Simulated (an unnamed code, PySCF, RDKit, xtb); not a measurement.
# Isomers of C3HF5O, a sample narrowed down, part 2 of 2

Which of a sample of isomers of C3HF5O is the most stable in the gas at 298.15 K, and what are its properties? The sample is small against all isomers, and the most stable one of this formula need not be in it.

xtb, the unnamed code and PySCF; isolated molecules. The steps go on from the part before.

## (12) Putting it together

Energies in kcal/mol from c749b; G adds the thermal terms to the CCSD(T)/def2-SVP + MP2/def2-TZVPP - MP2/def2-SVP energy. The columns left of the relaxed level are at the tight-binding geometries.

```csv
label,SMILES,spin,GFN2-xTB,HF/STO-3G,r2SCAN-D4/def2-SVP,B3LYP-D3(BJ)/def2-SVP,HF/def2-SVP,MP2/def2-SVP,CCSD(T)/def2-SVP + MP2/def2-TZVPP - MP2/def2-SVP,G,share at equilibrium,T1
c749b,O=CC(F)(F)C(F)(F)F,singlet,0.0,0.0,0.0,0.0,0.0,0.0,0.0,0.0,100.0 %,0.013
c136b,FC(F)=COC(F)(F)F,singlet,-19.3,-3.6,7.0,6.6,7.9,10.8,9.5,10.2,< 0.1 %,0.012
c186a,FC(F)(F)[C@@H]1OC1(F)F,singlet,-13.1,-2.1,7.5,9.8,13.2,10.2,10.2,12.3,< 0.1 %,0.012
```

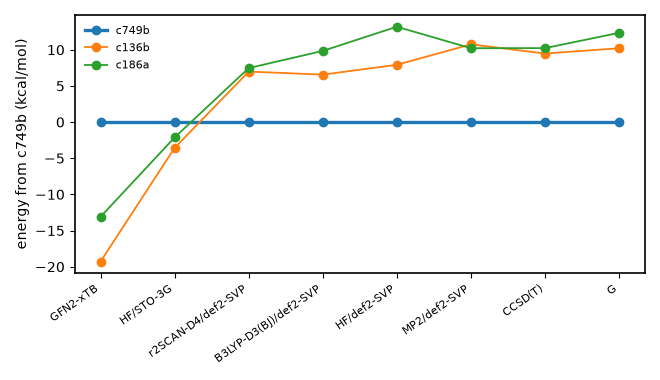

The finalists at each level, measured from c749b.

Lowest found: c749b, `O=CC(F)(F)C(F)(F)F`, a singlet. Bond lengths: C1–C2 1.540 Å, C2–C3 1.543 Å, C2–F4 1.353 Å, C2–F5 1.353 Å, C3–F6 1.332 Å, C3–F7 1.334 Å, C3–F8 1.332 Å, C1–O9 1.196 Å, C1–H10 1.119 Å. Some angles: C1–C2–C3 115.7°, C1–C2–F4 107.6°, C1–C2–F5 107.6°, C3–C2–F4 108.7°, C3–C2–F5 108.7°, F4–C2–F5 108.3°, C2–C1–O9 124.5°, C2–C3–F6 110.0°, C2–C3–F7 109.8°, C2–C3–F8 110.0°.

```xyz
10

C    -0.0741   -2.8316   -1.9198
C    -0.6402   -1.5591   -1.2616
C     0.2834   -0.3237   -1.2922
F    -1.7966   -1.2515   -1.8922
F    -0.9243   -1.8559    0.0270
F     0.5527    0.0135   -2.5520
F    -0.3176    0.7047   -0.6917
F     1.4206   -0.5889   -0.6518
O     0.9998   -2.9034   -2.4411
H    -0.7949   -3.6848   -1.8506
```

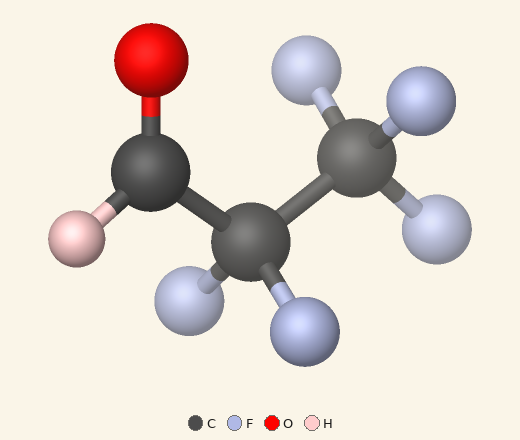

The lowest structure found, seen from a chosen angle (carbon dark grey, fluorine light blue, oxygen red, hydrogen pink).

## (13) Density, orbitals and dipole (PBE0/def2-SVPD)

input.yaml

```yaml
crystal:
  periodic: [false, false, false]
  atoms:
    - {symbol: C, position_ang: [-0.074095, -2.831586, -1.919824]}
    - {symbol: C, position_ang: [-0.640155, -1.559123, -1.261631]}
    - {symbol: C, position_ang: [0.283355, -0.323745, -1.292206]}
    - {symbol: F, position_ang: [-1.796589, -1.251518, -1.892206]}
    - {symbol: F, position_ang: [-0.924261, -1.855866, 0.027006]}
    - {symbol: F, position_ang: [0.552716, 0.013543, -2.551962]}
    - {symbol: F, position_ang: [-0.317587, 0.704719, -0.691686]}
    - {symbol: F, position_ang: [1.420565, -0.588867, -0.651755]}
    - {symbol: O, position_ang: [0.999756, -2.903378, -2.441090]}
    - {symbol: H, position_ang: [-0.794873, -3.684817, -1.850557]}
basis:
  gaussian: {orbitals: def2-SVPD}
hamiltonian: {xc: {name: PBE0}}
output: {forces: true, orbitals: {seedname: orbitals}}
```

Started as:

```console
$ dft run input.yaml --threads 4 --pin off --max-ram 7830MiB --events-out events.jsonl --progress --plain --runs-dir runs
```

What it wrote, shortened:

```text
Warning: RAYON_NUM_THREADS=4 ignored (pool sized by the plan → 4); use --threads N
Functional definition: PBE0
  name "PBE0"
[...]
1681 factors; their error is unknown
[...]
mean field -18726.38035885 eV, -688.1817849913 hartree, gradient 4.9e-5 eV, S^2 0.000000; 0 other end points of the search recorded, 0 dependent functions left out
[...]
reference -18726.38039974 eV, -688.1817864938 hartree; 36, 36 occupied and 170, 170 virtual orbitals, 1681 factors
Total energy: -18726.38039974 eV, -688.1817864938 hartree
Atom 0 at    -0.074095    -2.831586    -1.919824 Å, force     0.141813    -0.127348    -0.106279 eV/Å
Atom 1 at    -0.640155    -1.559123    -1.261631 Å, force    -0.197498    -0.030016     0.079211 eV/Å
Atom 2 at     0.283355    -0.323745    -1.292206 Å, force     0.158114     0.219597    -0.002720 eV/Å
Atom 3 at    -1.796589    -1.251518    -1.892206 Å, force     0.237784    -0.051303     0.152284 eV/Å
Atom 4 at    -0.924261    -1.855866     0.027006 Å, force     0.046333     0.081773    -0.270880 eV/Å
Atom 5 at     0.552716     0.013543    -2.551962 Å, force    -0.064933    -0.054057     0.300857 eV/Å
Atom 6 at    -0.317587     0.704719    -0.691686 Å, force     0.147884    -0.223884    -0.138720 eV/Å
Atom 7 at     1.420565    -0.588867    -0.651755 Å, force    -0.266068     0.085638    -0.139700 eV/Å
Atom 8 at     0.999756    -2.903378    -2.441090 Å, force    -0.304271     0.029128     0.151525 eV/Å
Atom 9 at    -0.794873    -3.684817    -1.850557 Å, force     0.100841     0.070472    -0.025580 eV/Å
Dipole moment:    -0.257007    -0.253579     0.040462 e Å
```

Run time: 6.3 s. Hardware: 4 threads of Arm Neoverse V1, shared host; peak memory 0.69 GiB.

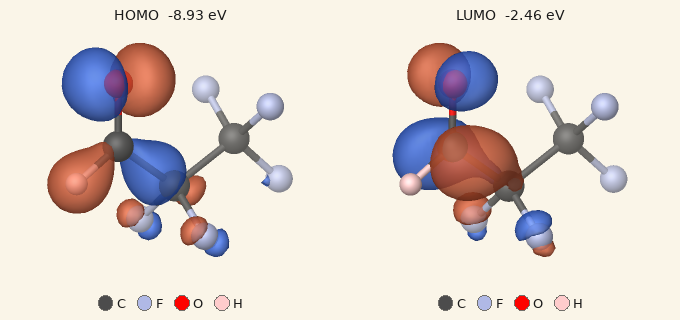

Frontier orbitals of this run, surfaces at ±0.2 Å^-3/2.

## (14) Electronic excitations (TD-PBE0/def2-SVPD)

An in-house driver calls PySCF's response routines at TD-PBE0/def2-SVPD; it has no typed input.

What it wrote:

```text
coarse grid: 10400 points
cycle   1  E = -687.7928277226  dE =  1.630e+00  |g| = 1.250e+00  |ddm| = 4.024e+00
cycle   2  E = -687.0242503162  dE =  7.686e-01  |g| = 2.427e+00  |ddm| = 3.494e+00
cycle   3  E = -688.0686679956  dE = -1.044e+00  |g| = 2.735e-01  |ddm| = 2.573e+00
cycle   4  E = -688.0797492651  dE = -1.108e-02  |g| = 1.359e-01  |ddm| = 3.450e-01
cycle   5  E = -688.0830046134  dE = -3.255e-03  |g| = 1.756e-02  |ddm| = 1.316e-01
cycle   6  E = -688.0830578840  dE = -5.327e-05  |g| = 5.893e-03  |ddm| = 2.178e-02
cycle   7  E = -688.0830637348  dE = -5.851e-06  |g| = 1.857e-03  |ddm| = 7.374e-03
final grid: 108224 points
cycle   8  E = -688.1817573224  dE = -1.892e-05  |g| = 1.319e-02  |ddm| = 6.199e-02
cycle   9  E = -688.1816632639  dE =  9.406e-05  |g| = 2.609e-02  |ddm| = 3.230e-02
cycle  10  E = -688.1817883533  dE = -1.251e-04  |g| = 1.992e-03  |ddm| = 2.255e-02
cycle  11  E = -688.1817890450  dE = -6.917e-07  |g| = 2.040e-04  |ddm| = 1.830e-03
cycle  12  E = -688.1817890516  dE = -6.579e-09  |g| = 4.663e-05  |ddm| = 2.605e-04
cycle  13  E = -688.1817890520  dE = -3.490e-10  |g| = 2.158e-05  |ddm| = 7.448e-05
converged SCF energy = -688.1817890520

Static polarisability (au): isotropic 43.764, principal 38.674 45.078 47.541

Singlet excitations
state   eV       nm        f      main configurations
  1   4.0582    305.5   0.00006   H->L 0.99
  2   7.5028    165.3   0.00041   H-1->L 0.96
  3   8.2687    149.9   0.03747   H->L+1 0.77, H->L+2 0.21
  4   8.6800    142.8   0.00132   H->L+2 0.69, H->L+1 0.20
  5   8.8098    140.7   0.00157   H-5->L 0.80
  6   8.9232    138.9   0.01958   H-4->L 0.38, H-2->L 0.33, H-3->L 0.23
  7   9.0713    136.7   0.00167   H-4->L 0.53, H-3->L 0.31, H-2->L 0.12
  8   9.1243    135.9   0.00013   H->L+4 0.93

Triplet excitations (Tamm-Dancoff, eV): 3.3566 5.8366 7.1769
```

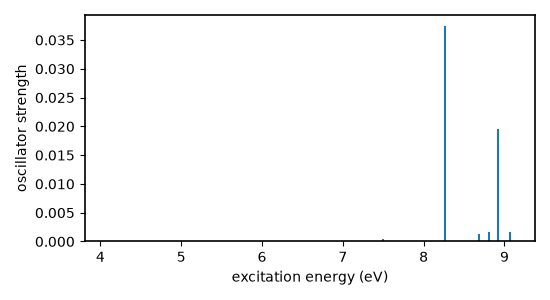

Vertical excitations as sticks.

The roots found:

```csv
excited state,energy (eV),strength
1,4.058,0.0001
2,7.503,0.0004
3,8.269,0.0375
4,8.680,0.0013
5,8.810,0.0016
6,8.923,0.0196
7,9.071,0.0017
8,9.124,0.0001
```

## (15) NMR shieldings (GIAO PBE0/pcSseg-1)

An in-house driver calls PySCF's response routines at GIAO PBE0/pcSseg-1; it has no typed input.

What it wrote:

```text
coarse grid: 10400 points
cycle   1  E = -688.2013311210  dE =  1.688e+00  |g| = 1.324e+00  |ddm| = 2.849e+00
cycle   2  E = -687.3970945068  dE =  8.042e-01  |g| = 2.544e+00  |ddm| = 2.564e+00
cycle   3  E = -688.4955588019  dE = -1.098e+00  |g| = 2.797e-01  |ddm| = 1.988e+00
cycle   4  E = -688.5061608653  dE = -1.060e-02  |g| = 1.498e-01  |ddm| = 2.570e-01
cycle   5  E = -688.5099192648  dE = -3.758e-03  |g| = 1.777e-02  |ddm| = 1.031e-01
cycle   6  E = -688.5099743840  dE = -5.512e-05  |g| = 6.336e-03  |ddm| = 1.399e-02
cycle   7  E = -688.5099809678  dE = -6.584e-06  |g| = 1.927e-03  |ddm| = 4.827e-03
final grid: 108224 points
cycle   8  E = -688.6071297512  dE = -3.427e-05  |g| = 1.335e-02  |ddm| = 2.103e-02
cycle   9  E = -688.6070347522  dE =  9.500e-05  |g| = 2.667e-02  |ddm| = 2.442e-02
cycle  10  E = -688.6071605764  dE = -1.258e-04  |g| = 1.761e-03  |ddm| = 1.732e-02
cycle  11  E = -688.6071610821  dE = -5.057e-07  |g| = 2.893e-04  |ddm| = 1.183e-03
cycle  12  E = -688.6071610935  dE = -1.137e-08  |g| = 6.672e-05  |ddm| = 1.902e-04
cycle  13  E = -688.6071610942  dE = -7.058e-10  |g| = 1.796e-05  |ddm| = 5.526e-05
converged SCF energy = -688.6071610942

GIAO shielding tensors (ppm)
atom      isotropic    diamagn.    paramagn.     s11        s22        s33       span
  0 C       -6.385     245.453    -251.839   -104.277      4.480     80.641    184.918
  1 C       75.100     241.036    -165.936     52.548     77.131     95.621     43.073
  2 C       59.044     238.023    -178.979     46.311     63.189     67.632     21.321
  3 F      313.248     470.867    -157.619    220.052    350.694    368.999    148.947
  4 F      313.471     475.759    -162.288    220.496    351.081    368.835    148.339
  5 F      265.427     469.449    -204.022    190.255    269.443    336.583    146.328
  6 F      269.415     476.625    -207.210    191.719    263.423    353.104    161.386
  7 F      265.528     475.097    -209.569    190.360    269.423    336.802    146.442
  8 O     -383.635     397.335    -780.970  -1048.103   -492.054    389.251   1437.354
  9 H       21.802      22.459      -0.657     20.414     20.594     24.398      3.984
```

Isotropic shieldings, averaged over atoms that the bond graph makes equivalent (absolute, not shifts):

```csv
atoms,shielding (ppm)
C1,-6.4
C2,75.1
C3,59.0
"F4, F5",313.4
"F6, F7, F8",266.8
O9,-383.6
H10,21.80
```

## (16) The cation at the same geometry (PBE0/def2-SVPD)

input.yaml: that of step 13 with these lines changed.

```diff
@@ -1 +1,3 @@
+basis:
+  gaussian: {orbitals: def2-SVPD}
 crystal:
@@ -13,5 +15,4 @@
     - {symbol: H, position_ang: [-0.794873, -3.684817, -1.850557]}
-basis:
-  gaussian: {orbitals: def2-SVPD}
 hamiltonian: {xc: {name: PBE0}}
-output: {forces: true, orbitals: {seedname: orbitals}}
+total_charge: 1
+magnetization: {spin_polarized: true, initial_magnetization: 1}
```

Started as:

```console
$ dft run input.yaml --threads 4 --pin off --max-ram 7830MiB --events-out events.jsonl --progress --plain --runs-dir runs
```

What it wrote:

```text
Warning: RAYON_NUM_THREADS=4 ignored (pool sized by the plan → 4); use --threads N
[... 2 set-up lines as earlier in the session ...]
  parameter a = 0.25
  parameter kappa = 0.804
  parameter beta = 0.06672455060314922
  exchange = (1 - a)*pbe_x(kappa = kappa, mu = beta*pi^2/3) + a*exact_x
  correlation = pbe_c(beta = beta)
1681 factors; their error is unknown
mean field evaluation 1: about -18707.7122 eV, gradient 5.0e1 eV
mean field evaluation 2: about -18695.4021 eV, gradient 8.0e1 eV
mean field evaluation 4: about -18714.7571 eV, gradient 7.3e0 eV
mean field evaluation 8: about -18714.9577 eV, gradient 1.8e-1 eV
mean field evaluation 16: about -18715.0090 eV, gradient 1.7e-3 eV
mean field -18715.00898170 eV, -687.7638945886 hartree, gradient 6.3e-5 eV, S^2 0.758979; 0 other end points of the search recorded, 0 dependent functions left out
reference -18715.00902545 eV, -687.7638961965 hartree; 36, 35 occupied and 170, 171 virtual orbitals, 1681 factors
Total energy: -18715.00902545 eV, -687.7638961965 hartree
```

Wall time 12 s (4 threads of Arm Neoverse V1, shared host); peak memory 0.89 GiB.

Difference from the parent: 11.37 eV.

## (17) The anion at the same geometry (PBE0/def2-SVPD)

input.yaml: that of step 16 with these lines changed.

```diff
@@ -1,3 +1 @@
-basis:
-  gaussian: {orbitals: def2-SVPD}
 crystal:
@@ -15,4 +13,12 @@
     - {symbol: H, position_ang: [-0.794873, -3.684817, -1.850557]}
-hamiltonian: {xc: {name: PBE0}}
-total_charge: 1
-magnetization: {spin_polarized: true, initial_magnetization: 1}
+basis:
+  gaussian:
+    orbitals: def2-SVPD
+total_charge: -1
+magnetization:
+  spin_polarized: true
+  initial_magnetization: 1
+hamiltonian:
+  xc: pbe0
+scf:
+  lower_state_search: off
```

Started as:

```console
$ dft run input.yaml --threads 4 --pin off --max-ram 7830MiB --events-out events.jsonl --progress --plain --runs-dir runs
```

What it wrote, shortened:

```text
Warning: RAYON_NUM_THREADS=4 ignored (pool sized by the plan → 4); use --threads N
[... 2 set-up lines as earlier in the session ...]
[...]
1681 factors; their error is unknown
[...]
mean field -18726.49354488 eV, -688.1859445010 hartree, gradient 5.5e-6 eV, S^2 0.753767; 0 other end points of the search recorded, 0 dependent functions left out
reference -18726.49358187 eV, -688.1859458605 hartree; 37, 36 occupied and 169, 170 virtual orbitals, 1681 factors
Total energy: -18726.49358187 eV, -688.1859458605 hartree
Checks for a lower state left out: stability, starts, cluster_reference, orbital_swaps, neighbouring_geometries, increment
```

Run time: 7.5 s. Hardware: 4 threads of Arm Neoverse V1, shared host; peak memory 0.79 GiB.

Parent less the species with the added electron: 0.11 eV.

## (18) The triplet at the same geometry (PBE0/def2-SVPD)

input.yaml: that of step 17 with these lines changed.

```diff
@@ -14,11 +14,4 @@
 basis:
-  gaussian:
-    orbitals: def2-SVPD
-total_charge: -1
-magnetization:
-  spin_polarized: true
-  initial_magnetization: 1
-hamiltonian:
-  xc: pbe0
-scf:
-  lower_state_search: off
+  gaussian: {orbitals: def2-SVPD}
+magnetization: {spin_polarized: true, initial_magnetization: 2}
+hamiltonian: {xc: {name: PBE0}}
```

Started as:

```console
$ dft run input.yaml --threads 4 --pin off --max-ram 7830MiB --events-out events.jsonl --progress --plain --runs-dir runs
```

What it wrote, shortened:

```text
Warning: RAYON_NUM_THREADS=4 ignored (pool sized by the plan → 4); use --threads N
[... 7 set-up lines as earlier in the session ...]
1681 factors; their error is unknown
mean field evaluation 1: about -18716.0140 eV, gradient 4.3e1 eV
mean field evaluation 2: about -18700.9303 eV, gradient 7.7e1 eV
mean field evaluation 4: about -18722.7436 eV, gradient 7.7e0 eV
mean field evaluation 8: about -18722.9808 eV, gradient 2.2e-1 eV
mean field evaluation 16: about -18723.0394 eV, gradient 1.4e-3 eV
mean field -18723.03939716 eV, -688.0590069138 hartree, gradient 2.9e-5 eV, S^2 2.007076; 0 other end points of the search recorded, 0 dependent functions left out
reference -18723.03943791 eV, -688.0590084114 hartree; 37, 35 occupied and 169, 171 virtual orbitals, 1681 factors
Total energy: -18723.03943791 eV, -688.0590084114 hartree
```

Wall time 9.9 s (4 threads of Arm Neoverse V1, shared host); peak memory 0.9 GiB.

It lies 3.34 eV above the singlet.

## (19) Results

This closing draws on all 2 parts.

```
                                           quantity                                                                  value
                             lowest structure found                                            O=CC(F)(F)C(F)(F)F, singlet
                                      next finalist                   FC(F)=COC(F)(F)F, singlet, 10.2 kcal/mol higher in G
          share at equilibrium, among the finalists                                                                100.0 %
                                             funnel  6 starts, 6 minima at GFN2-xTB, 8 screening runs, 4 relaxed, 3 ranked
                     dipole moment (PBE0/def2-SVPD)                                                                 1.75 D
                       HOMO energy (PBE0/def2-SVPD)                                                               -8.93 eV
                       LUMO energy (PBE0/def2-SVPD)                                                               -2.46 eV
                     HOMO–LUMO gap (PBE0/def2-SVPD)                                                                6.47 eV
              lowest excitation (TD-PBE0/def2-SVPD)                                                    4.06 eV (f = 0.000)
       strongest of the states computed, same level                                                    8.27 eV (f = 0.037)
lowest triplet excitation, same level, Tamm-Dancoff                                                                3.36 eV
                         vertical ionisation energy                                                               11.37 eV
                         vertical electron affinity                                                                0.11 eV
                      vertical triplet less singlet                                                               +3.34 eV
```

The search ends on `O=CC(F)(F)C(F)(F)F`. Among the finalists first place is clear (10.2 kcal/mol); structures outside the list aren't covered. r2SCAN-D4/def2-SVP, B3LYP-D3(BJ)/def2-SVP, HF/def2-SVP and MP2/def2-SVP already put its bonding pattern lowest among the structures in one piece; GFN2-xTB favours the singlet FC(F)=COC(F)(F)F (c136a, not a finalist); HF/STO-3G favours the singlet FC(F)=COC(F)(F)F. Lowest found is not proven lowest: the search is finite, and each finalist counts with one conformer. Only 4 drawn patterns were tried, so whole families of isomers are missing, and the result ranks this sample alone.
